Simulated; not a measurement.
# Scatterers in a linear Ti chain, part 5 of 7

Which defect blocks the current most, and in which spin?

DFT PBEsol, plane waves, PAW; relaxation of a chain's period (the session's first sound run).

So far, conductance of the junction (G₀): step 5 (transmission, 14 atoms, cutoff 420 eV, PAW set soft 2) 0.679.

### 8. Transmission between the leads, 13 atoms, cutoff 420 eV, PAW set soft 2

This step: DFT PBEsol, plane waves, PAW; transmission of a junction in a chain.

The transmission is computed for this geometry in the same way.

input.yaml reads:

```yaml
crystal:
  lattice:
    - [7.5, 0.0, 0.0]
    - [0.0, 7.5, 0.0]
    - [0.0, 0.0, 31.0240591218]
  atoms:
    - { symbol: Ti, position: [0.5, 0.5, 0.0], spin: 1.91 }
    - { symbol: Ti, position: [0.5, 0.5, 0.083333333], spin: 1.91 }
    - { symbol: Ti, position: [0.5, 0.5, 0.166666667], spin: 1.91 }
    - { symbol: Ti, position: [0.5, 0.5, 0.25], spin: 1.91 }
    - { symbol: Ti, position: [0.5, 0.3874306222, 0.424064312], spin: 0.27 }
    - { symbol: Ti, position: [0.5, 0.6430432034, 0.4286336345], spin: 0.29 }
    - { symbol: Ti, position: [0.5, 0.4146393028, 0.5] }
    - { symbol: Ti, position: [0.5, 0.6430432034, 0.5713663655], spin: 0.29 }
    - { symbol: Ti, position: [0.5, 0.3874306222, 0.575935688], spin: 0.27 }
    - { symbol: Ti, position: [0.5, 0.5, 0.75], spin: 1.91 }
    - { symbol: Ti, position: [0.5, 0.5, 0.833333333], spin: 1.91 }
    - { symbol: Ti, position: [0.5, 0.5, 0.916666667], spin: 1.91 }
    - { symbol: S, position: [0.5, 0.722994316, 0.5] }
magnetization:
  spin_polarized: true
kpoints:
  mp_grid: { grid: [1, 1, 4] }
scf:
  occupations: { method: fermi_dirac, width: 0.05 }
hamiltonian:
  xc: pbesol
output:
  transmission:
    e_range: [-2, 2]
    de: 0.035
    kmesh: [1, 1]
    reduced_basis: true
    leads: [[11, 0]]
  dos: { projected: true, e_range: [-4, 3] }
  write_potential: true
  write_density: true
  volumetric_format: npy
```

On the command line:

```
dft run input.yaml --threads 4 --pin off --max-ram 8192MiB --backend cpu --events-out ev --progress --plain --runs-dir out
```

Numbers of over 12 decimals in the logs are rounded to 6 here.

Log:

```text
Engine: dft, x86_64-unknown-linux-gnu
Pseudopotentials: kind: paw
Pseudopotential: Ti, paw, valence charge 12, recommended cutoff 420 eV (normal), Ti.paw
Pseudopotential: S, paw, valence charge 6, recommended cutoff 420 eV (normal), S.paw
Functional definition: PBEsol
  exchange = pbesol_x
  correlation = pbesol_c
Crystal: 13 atoms, lattice volume = 1745.103 Å³
Basis set: ecut = 420 eV, 34151 PW (Γ)
Bands: 99, of which v1, the nominal top of the filled ones, is band 75 counted from 1 (74 counted from 0)
Symmetry: 4 space group operations
Space group: Pmm2 (ITA 25), of the structure as read, at distance tolerance 1.2e-4 Å
Magnetic group: BNS 25.57 (UNI 155), of the structure as read, at distance tolerance 1.2e-4 Å
k-points: 3 of 4
Non-local potential: Ti, projectors of the file, l = 0: 3, l = 1: 2, l = 2: 3, l = 3: 1
Non-local potential: S, projectors of the file, l = 0: 2, l = 1: 2, l = 2: 2
PAW form: soft (Blöchl's): semilocal exchange-correlation on the pseudo side does not see the compensation charge
PAW frozen core: Ti, regenerated for the run's functional, and the local potential with it (the file was generated under x = pbe(κ = 0.804, μ = 0.219515), c = pbe(β = 0.066725))
PAW frozen core: S, regenerated for the run's functional, and the local potential with it (the file was generated under x = pbe(κ = 0.804, μ = 0.219515), c = pbe(β = 0.066725))
PAW one-centre angular grid: Ti, 590 points (default); XC on 64 Gauss nodes
PAW one-centre angular grid: S, 110 points (default); XC on 64 Gauss nodes
Starting moments: Σ|m| = 14.49 μB on 11 of 13 sites
Initial wavefunctions: pseudopotential atomic-orbital guess
Functional: x = pbesol(κ = 0.804, μ = 0.123457), c = pbesol(β = 0.046)
SCF iter   1: F=—  HF=-30528.025711 eV  |F-HF|=—  |Δ(HF+E_count)|=         —  Δρ=2.84e-2 (↑2.84e-2 ↓2.76e-2)  dr2=2.59e2  dr2_m=1.38e0  M=16.768 μB ∫|m|=18.090 μB  β_m=0.30  ethr=3.10e-3  ⟨swp⟩=8.5  Hψ=2470  notcnv=0
Mixer restart at iter 1: flushing history
preconditioner: auto → none  [metal: Δε(μ)=0.036 eV  Ē_g=2.743 eV  σ=0.050 eV  W_gap=0.17  n_scr=156 (ndim 8)  ℏωp=6.4 eV  f_vac=0.547  D(μ)=35.65/eV (n_scr^D=222)  sad-step TF]
SCF iter   2: F=—  HF=-30527.749948 eV  |F-HF|=—  |Δ(HF+E_count)|=   2.76e-1  Δρ=2.41e-2 (↑2.41e-2 ↓2.24e-2)  dr2=6.83e1  dr2_m=1.45e0  M=16.289 μB ∫|m|=16.510 μB  β_m=0.21  ethr=3.10e-3  ⟨swp⟩=5.7  Hψ=1713  notcnv=0  defer=6
SCF iter   3: F=—  HF=-30528.493757 eV  |F-HF|=—  |Δ(HF+E_count)|=   7.44e-1  Δρ=1.46e-2 (↑1.45e-2 ↓1.46e-2)  dr2=3.27e1  dr2_m=1.14e0  M=16.515 μB ∫|m|=16.595 μB  β_m=0.29  ethr=3.10e-3  ⟨swp⟩=5.5  Hψ=1557  notcnv=0  defer=12
[...]
an SCF along what the orbitals of the run's state read of its open shells (or to have them read: on a GPU, or by another smearing), with 2 of the crystal's symmetry operations given up, reached no lower state that the run goes on to. This is no proof of a minimum
at 7 of the mixer's solves, the last at iteration 44, it left a direction of its history that read negative out of its fit and stepped the other way along it
WARN: The input density's exchange-correlation potential varies sharply where the density is thin. Do not read a vacuum level from v_tot or v_xc, or from such a field of the output density. On a cell that repeats whose density bears no net charge and no dipole along the vacuum's axis use v_es (v_loc + v_h of the components); under efield.dipole_correction with no amplitude use v_es + v_field, which holds any external [...]
SCF converged after 65 iterations
Magnetization: 15.4727 μB (82.7363 up, 67.2637 down)
Absolute magnetization: 19.8309 μB (∫|ρ↑−ρ↓|, with the PAW one-centre terms)
Spin contamination: 1.8909 ħ² per cell (⟨S²⟩ above its minimum at these occupations)
Per-site moments (μB) at R_I (Å): [(-1.365680, 1.066452), (1.309874, 1.066452), (1.824692, 1.066452), (1.911470, 1.066452), (0.272122, 0.792960), (0.295944, 0.792960), (-0.019094, 0.953973), (0.295944, 0.792960), (0.272122, 0.792960), (1.911470, 1.066452), (1.824692, 1.066452), (1.309874, 1.066452), (-0.013973, 0.946208)]
Free energy (F): -30530.699444 eV
Harris-Foulkes:  -30530.699444 eV  (|F-HF|=1.59e-8)
Internal energy: -30530.511321 eV  (E = F + TS)
E sigma→0 (E₀):  -30530.605383 eV
Entropy (-TS):   -0.188123 eV (-14.471 meV/atom)
Fermi energy:    -1.281062 eV
--- Per-component energies (eV) ---
  E_band       = -3995.545541
  E_kinetic    = 3380.811997
  E_local      = -33048.997299  (includes V_loc(G=0)·N_el)
  E_nonlocal   = 209.994744
  E_hartree    = 14532.113837
  E_xc         = -1217.063762
  E_vxc        = -1492.970577  (∫ρ·V_xc dr)
  E_paw        = -12891.609626  (= ΣΔE_a)
  E_vpaw       = -2108.615147  (= ΣTr[D̂ρ^β])
  E_aug_tail   = 0.001394  (compensation charges beyond the density's cutoff)
  E_ewald      = -1497.497167
  E_core_change = 1.734561  (= ΣΔE_core)
  E_smearing   = -0.188123  (= −TS)
  E_closure    = 0.000000  (closes the sum)
  Σ components = -30530.699444   (vs F -30530.699444, Δ=0.00e0)
--- Band table (eV; the first three rows and the last of 6) ---
  k-point 0 ↑: bands = [... 71 lower, -1.7322, -1.7301, -1.5940, -1.5925, -1.5808, -1.5737, -1.5619, -1.4932, ... 20 higher]
  k-point 1 ↑: bands = [... 71 lower, -1.7323, -1.7307, -1.5940, -1.5922, -1.5786, -1.5739, -1.5619, -1.4811, ... 20 higher]
  k-point 2 ↑: bands = [... 71 lower, -1.7323, -1.7313, -1.5939, -1.5920, -1.5770, -1.5742, -1.5618, -1.4811, ... 20 higher]
  k-point 2 ↓: bands = [... 71 lower, -0.8011, -0.7817, -0.7803, -0.7423, -0.7085, -0.5823, -0.5226, -0.5213, ... 20 higher]
Error: transmission: no period of the lead [11, 0] can be cut out: its layers do not repeat over as many steps as clear the projector spheres, an atom at its sites or at a plane toward a junction has no like one a step on, or the cell holds no second period. Name sites farther from the lead's end, or add layers. The run can end with other places, moments or Hubbard potentials than the input shows: name the leads of that state
```

The job ended after 6 min (4 threads of AMD EPYC 9R45, shared host; peak memory 4.2 GiB).

The run ended with an error.

The program's message: “Error: transmission: no period of the lead [11, 0] can be cut out: its layers do not repeat over as many steps as clear the projector spheres, an atom at its sites or at a plane toward a junction has …”

### 9. Relaxation of the scattering region, 12 atoms, cutoff 500 eV, PAW set dft+soft 2

This step: DFT PBEsol, plane waves, PAW; relaxation of a junction in a chain, ends held.

System of this step: linear Ti chain, two Ti replaced by Tc, 2 periods apart. The cell holds 12 atoms: 10 Ti and 2 Tc. Cell: a = 7.500 Å, b = 7.500 Å, c = 30.556 Å, α = 90.0°, β = 90.0°, γ = 90.0°. Regions: held atoms, 8 atoms (8 Ti); free atoms, 4 atoms (2 Ti and 2 Tc). Vacuum lies along a and b. The structure's axis is c.

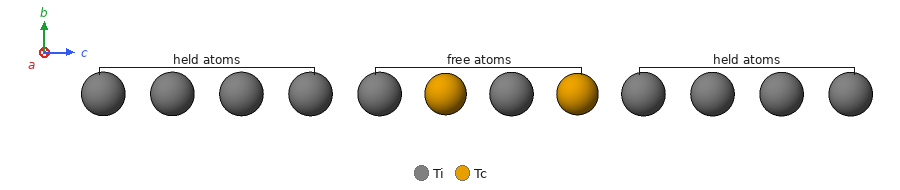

The cell of this step (titanium grey, technetium orange).

4 atoms at the defect are free to relax, while 8 stay where the perfect chain has them, so that the ends still repeat as a lead.

input.yaml reads:

```yaml
crystal:
  lattice:
    - [7.5, 0.0, 0.0]
    - [0.0, 7.5, 0.0]
    - [0.0, 0.0, 30.5560591218]
  atoms:
    - { symbol: Ti, position: [0.5, 0.5, 0.0], spin: 1.91 }
    - { symbol: Ti, position: [0.5, 0.5, 0.084609676], spin: 1.91 }
    - { symbol: Ti, position: [0.5, 0.5, 0.169219352], spin: 1.91 }
    - { symbol: Ti, position: [0.5, 0.5, 0.253829028], spin: 1.91 }
    - { symbol: Ti, position: [0.5, 0.5, 0.338438704], spin: 1.91 }
    - { symbol: Tc, position: [0.5, 0.5, 0.419219352], spin: 2.0 }
    - { symbol: Ti, position: [0.5, 0.5, 0.5], spin: 1.91 }
    - { symbol: Tc, position: [0.5, 0.5, 0.580780648], spin: 2.0 }
    - { symbol: Ti, position: [0.5, 0.5, 0.661561296], spin: 1.91 }
    - { symbol: Ti, position: [0.5, 0.5, 0.746170972], spin: 1.91 }
    - { symbol: Ti, position: [0.5, 0.5, 0.830780648], spin: 1.91 }
    - { symbol: Ti, position: [0.5, 0.5, 0.915390324], spin: 1.91 }
magnetization:
  spin_polarized: true
kpoints:
  mp_grid: { grid: [1, 1, 2] }
scf:
  occupations: { method: fermi_dirac, width: 0.05 }
hamiltonian:
  xc: pbesol
relax:
  constraints: [{ sites: [0, 1, 2, 3, 8, 9, 10, 11] }]
  f_tol: 0.03
  max_steps: 40
```

Log:

```text
Warning: crystal.symmetry: narrowed to the stabiliser of the relax constraints — unitary ops 16 → 8; lowered at sites 4, 8 (the operations that carried what is held of a site onto what its image site leaves free; the constrained walk keeps no symmetry that its constraints do not admit)
[...]
Crystal: 12 atoms, lattice volume = 1718.778 Å³
Basis set: ecut = 500 eV, 43743 PW (Γ), exchange–correlation on 120×120×450 points (8 copies of the dense FFT grid, shifted against one another)
Bands: 104, of which v1, the nominal top of the filled ones, is band 75 counted from 1 (74 counted from 0)
Symmetry: 8 space group operations
k-points: 2
[...]
Starting moments: Σ|m| = 23.1 μB on 12 of 12 sites
[...]
SCF iter   1: F=—  HF=-35359.372225 eV  |F-HF|=—  |Δ(HF+E_count)|=         —  Δρ=1.82e-2 (↑1.30e-2 ↓1.82e-2)  dr2=5.88e1  dr2_m=8.11e-1  M=23.150 μB ∫|m|=23.159 μB  β_m=0.30  ethr=3.10e-3  ⟨swp⟩=8.0  Hψ=1550  notcnv=0
[...]
SCF iter  26: F=-35366.290209 eV  HF=-35366.290225 eV  |F-HF|=1.55e-5  |Δ(HF+E_count)|=   3.08e-6  Δρ=1.80e-5 (↑1.80e-5 ↓2.53e-6)  dr2=1.70e-5  dr2_m=1.35e-6  M=22.194 μB ∫|m|=33.295 μB  ethr=4.47e-9  ⟨swp⟩=2.8  Hψ=1345  notcnv=0
SCF 1 converged in 26 iterations: F = -35366.290209 eV  dr2 = 1.70e-5
[...]
relax step   1: F+E_penalty+E_count = -35366.29020950 eV  Δ(F+E_penalty+E_count) = +0.000e0 eV  max|allowed force component| = 1.659e0 eV/Å  Δτ_max = 0.0000 Å  (26 SCF iters, dr2 threshold 2.25e-5 eV, accepted)
[...]
SCF iter  13: F=-35366.608413 eV  HF=-35366.608416 eV  |F-HF|=2.67e-6  |Δ(HF+E_count)|=   7.13e-5  Δρ=3.07e-5 (↑3.07e-5 ↓1.23e-5)  dr2=4.07e-5  dr2_m=4.81e-6  M=22.117 μB ∫|m|=32.575 μB  ethr=3.50e-8  ⟨swp⟩=2.8  Hψ=1235  notcnv=0
[...]
SCF 2 converged in 13 iterations: F = -35366.608413 eV  dr2 = 4.07e-5
[...]
relax step   2: F+E_penalty+E_count = -35366.60841286 eV  Δ(F+E_penalty+E_count) = -3.182e-1 eV  max|allowed force component| = 1.970e0 eV/Å  Δτ_max = 0.1978 Å  (13 SCF iters, dr2 threshold 1.00e-4 eV, accepted)
[...]
SCF iter  13: F=-35366.981344 eV  HF=-35366.981357 eV  |F-HF|=1.26e-5  |Δ(HF+E_count)|=   9.09e-5  Δρ=3.46e-5 (↑3.46e-5 ↓1.07e-5)  dr2=5.36e-5  dr2_m=5.47e-6  M=22.067 μB ∫|m|=31.698 μB  ethr=5.44e-8  ⟨swp⟩=2.8  Hψ=1157  notcnv=0
[...]
SCF 3 converged in 13 iterations: F = -35366.981344 eV  dr2 = 5.36e-5
relax step   3: F+E_penalty+E_count = -35366.98134431 eV  Δ(F+E_penalty+E_count) = -3.729e-1 eV  max|allowed force component| = 2.508e0 eV/Å  Δτ_max = 0.1948 Å  (13 SCF iters, dr2 threshold 1.00e-4 eV, accepted)
[... from here on, the SCF cycles and remarks between the steps are left out ...]
relax step   4: F+E_penalty+E_count = -35367.46370631 eV  Δ(F+E_penalty+E_count) = -4.824e-1 eV  max|allowed force component| = 3.070e0 eV/Å  Δτ_max = 0.1947 Å  (9 SCF iters, dr2 threshold 1.00e-4 eV, accepted)
relax step   5: F+E_penalty+E_count = -35368.09115446 eV  Δ(F+E_penalty+E_count) = -6.274e-1 eV  max|allowed force component| = 3.550e0 eV/Å  Δτ_max = 0.1991 Å  (9 SCF iters, dr2 threshold 1.00e-4 eV, accepted)
relax step   6: F+E_penalty+E_count = -35368.66982009 eV  Δ(F+E_penalty+E_count) = -5.787e-1 eV  max|allowed force component| = 2.335e0 eV/Å  Δτ_max = 0.1941 Å  (10 SCF iters, dr2 threshold 1.00e-4 eV, accepted)
relax step   7: F+E_penalty+E_count = -35369.06383162 eV  Δ(F+E_penalty+E_count) = -3.940e-1 eV  max|allowed force component| = 2.459e0 eV/Å  Δτ_max = 0.1949 Å  (14 SCF iters, dr2 threshold 1.00e-4 eV, accepted)
relax step   8: F+E_penalty+E_count = -35368.41849016 eV  Δ(F+E_penalty+E_count) = +6.453e-1 eV  max|allowed force component| = 1.119e1 eV/Å  Δτ_max = 0.1775 Å  (12 SCF iters, dr2 threshold 1.00e-4 eV, rejected (line search))
relax step   9: F+E_penalty+E_count = -35369.28604207 eV  Δ(F+E_penalty+E_count) = -2.222e-1 eV  max|allowed force component| = 1.834e0 eV/Å  Δτ_max = 0.0861 Å  (17 SCF iters, accepted)
relax step  10: F+E_penalty+E_count = -35369.38853299 eV  Δ(F+E_penalty+E_count) = -1.025e-1 eV  max|allowed force component| = 1.148e0 eV/Å  Δτ_max = 0.0974 Å  (10 SCF iters, dr2 threshold 1.00e-4 eV, accepted)
relax step  11: F+E_penalty+E_count = -35369.47917423 eV  Δ(F+E_penalty+E_count) = -9.064e-2 eV  max|allowed force component| = 8.862e-1 eV/Å  Δτ_max = 0.1462 Å  (11 SCF iters, dr2 threshold 1.00e-4 eV, accepted)
relax step  12: F+E_penalty+E_count = -35369.54498968 eV  Δ(F+E_penalty+E_count) = -6.582e-2 eV  max|allowed force component| = 7.062e-2 eV/Å  Δτ_max = 0.1539 Å  (11 SCF iters, dr2 threshold 1.00e-4 eV, accepted)
relax step  13: F+E_penalty+E_count = -35369.54981276 eV  Δ(F+E_penalty+E_count) = -4.823e-3 eV  max|allowed force component| = 1.978e-1 eV/Å  Δτ_max = 0.0622 Å  (17 SCF iters, accepted)
relax step  14: F+E_penalty+E_count = -35369.55035895 eV  Δ(F+E_penalty+E_count) = -5.462e-4 eV  max|allowed force component| = 3.408e-3 eV/Å  Δτ_max = 0.0043 Å  (11 SCF iters, dr2 threshold 2.45e-6 eV, accepted)
[...]
SCF iter   5: F=-35369.550359 eV  HF=-35369.550359 eV  |F-HF|=1.32e-8  |Δ(HF+E_count)|=   1.77e-9  Δρ=4.12e-7 (↑4.12e-7 ↓2.46e-7)  dr2=1.49e-8  dr2_m=9.53e-10  M=22.790 μB ∫|m|=25.209 μB  ethr=3.06e-11  ⟨swp⟩=2.0  Hψ=1159  notcnv=0
[...]
SCF 15 converged in 5 iterations: F = -35369.550359 eV  dr2 = 1.49e-8
relax step  15: F+E_penalty+E_count = -35369.55035919 eV  Δ(F+E_penalty+E_count) = -2.394e-7 eV  max|allowed force component| = 4.371e-3 eV/Å  Δτ_max = 0.0000 Å  (5 SCF iters, accepted)
SCF converged after 5 iterations
Magnetization: 22.7896 μB (86.3948 up, 63.6052 down)
Absolute magnetization: 25.2117 μB (∫|ρ↑−ρ↓|, with the PAW one-centre terms)
[...]
Per-site moments (μB) at R_I (Å): [(1.907874, 1.066452), (1.917083, 1.066452), (1.892539, 1.066452), (1.881960, 1.066452), (0.045863, 0.749414), (-0.271113, 0.749414), (0.069926, 0.755542), (-0.273011, 0.755542), (1.750695, 1.066452), (1.899391, 1.066452), (1.913811, 1.066452), (1.910392, 1.066452)]
Free energy (F): -35369.550359 eV
[...]
Internal energy: -35369.375546 eV  (E = F + TS)
E sigma→0 (E₀):  -35369.462953 eV
Entropy (-TS):   -0.174813 eV (-14.568 meV/atom)
Fermi energy:    -1.416709 eV
[...]
--- Forces (eV/Å), atoms counted from 1 ---
  atom   1  Ti     0.00000000     0.00000000    -0.16828445
  atom   2  Ti    -0.00000000     0.00000000    -0.15872671
  atom   3  Ti     0.00000000     0.00000000     0.98393438
  atom   4  Ti    -0.00000000     0.00000000    -0.57786110
  atom   5  Ti     0.00000000     0.00000000    -0.00202607
  atom   6  Tc     0.00000000     0.00000000     0.00165595
  atom   7  Ti     0.00000000     0.00000000    -0.00409330
  atom   8  Tc     0.00000000     0.00000000     0.00437130
  atom   9  Ti     0.00000000     0.00000000     0.53021630
  atom  10  Ti    -0.00000000     0.00000000    -0.93948736
  atom  11  Ti     0.00000000     0.00000000     0.17107461
  atom  12  Ti    -0.00000000     0.00000000     0.15929804
  max |Σ_I F_I| component: 7.16e-5 eV/Å
--- Relaxed structure (15 steps of the walk, 14 accepted, 0 SCFs on fresh bases) ---
  F+E_penalty+E_count = -35369.55035919 eV   max|allowed force component| = 4.371e-3 eV/Å
  atoms:
    - { symbol: Ti, position: [0.5, 0.5, 0.0] }
    - { symbol: Ti, position: [0.5, 0.5, 0.084609676] }
    - { symbol: Ti, position: [0.5, 0.5, 0.169219352] }
    - { symbol: Ti, position: [0.5, 0.5, 0.253829028] }
    - { symbol: Ti, position: [0.5, 0.5, 0.358341] }
    - { symbol: Tc, position: [0.5, 0.5, 0.417798] }
    - { symbol: Ti, position: [0.5, 0.5, 0.513153] }
    - { symbol: Tc, position: [0.5, 0.5, 0.573096] }
    - { symbol: Ti, position: [0.5, 0.5, 0.661561296] }
    - { symbol: Ti, position: [0.5, 0.5, 0.746170972] }
    - { symbol: Ti, position: [0.5, 0.5, 0.830780648] }
    - { symbol: Ti, position: [0.5, 0.5, 0.915390324] }
```

Elapsed: 2.1 min, on 4 threads; peak memory 4.4 GiB.

Relaxation path:

```csv
step,energy less that of the first step (eV),largest force component (eV/Å)
1,0.0000,1.6587
2,-0.3182,1.9703
3,-0.6911,2.5075
4,-1.1735,3.0701
5,-1.8009,3.5497
6,-2.3796,2.3349
7,-2.7736,2.4588
8,-2.1283,11.1871
9,-2.9958,1.8343
10,-3.0983,1.1485
11,-3.1890,0.8862
12,-3.2548,0.0706
13,-3.2596,0.1978
14,-3.2602,0.0034
15,-3.2602,0.0044
```

Relaxation step 8 was tried and not accepted.

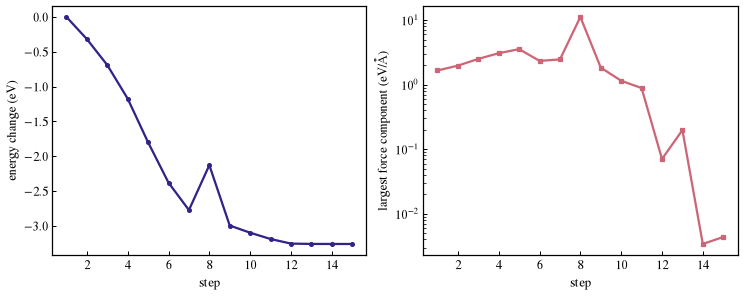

Energy and largest force along the relaxation.

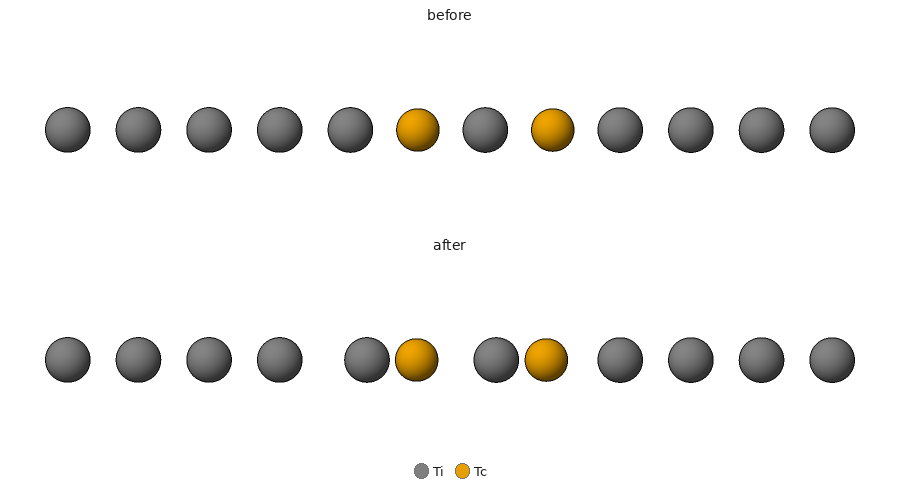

The structure before and after the relaxation, drawn at the same scale.

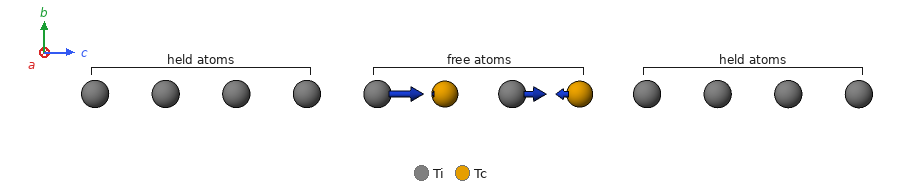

Displacements in the relaxation, exaggerated; the longest in the cell stands for 0.61 Å.

The atoms that moved most (Å):

```csv
atom,dx,dy,dz,length
Ti5,0.000,0.000,0.608,0.608
Ti7,0.000,0.000,0.402,0.402
Tc8,0.000,0.000,-0.235,0.235
Tc6,0.000,0.000,-0.043,0.043
```

This step gave:

| Property | Result |
| --- | --- |
| energy at zero smearing | -35369.4630 eV |
| total moment | 22.79 μB |
| absolute moment | 25.21 μB |

Site moment by atom:

```csv
atom,site moment (μB)
Ti1,1.91
Ti2,1.92
Ti3,1.89
Ti4,1.88
Ti5,0.05
Tc6,-0.27
Ti7,0.07
Tc8,-0.27
Ti9,1.75
Ti10,1.90
Ti11,1.91
Ti12,1.91
```

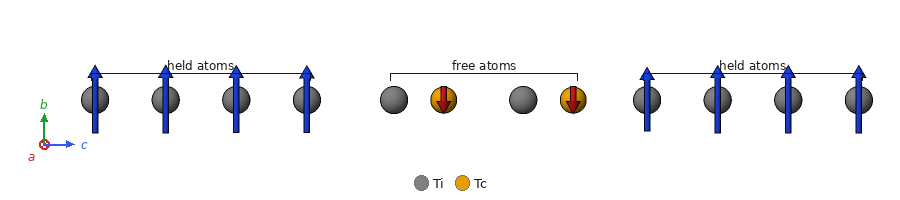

Site moment as arrows, the longest 1.92 μB. Up and down stand for the sign. Arrows give size and sign along the axis of quantisation, drawn up and down the page. Each arrow also spans its atom, so small moments look longer than they are. The two directions have two colours.

The largest force component on a free atom ends at 0.004 eV/Å, under the limit of 0.03. The first Tc ends nearest to Ti at 1.82 Å and Ti at 2.91 Å; its sphere holds -0.27 μB. 1 atom of the wire itself, hydrogen apart, moved by over 0.45 Å, up to 0.61 Å.

(Part 5 of 7 ends here.)

[Logs are printed without paths, hosts, clocks, repeated set-up lines and the standing remarks that a program may print on its own settings, such as how far it seeks lower states.]

[Hosts, paths, dates, database ids (printed as entryN), source tags and the programs' standing remarks are cut or masked in the printed files.]
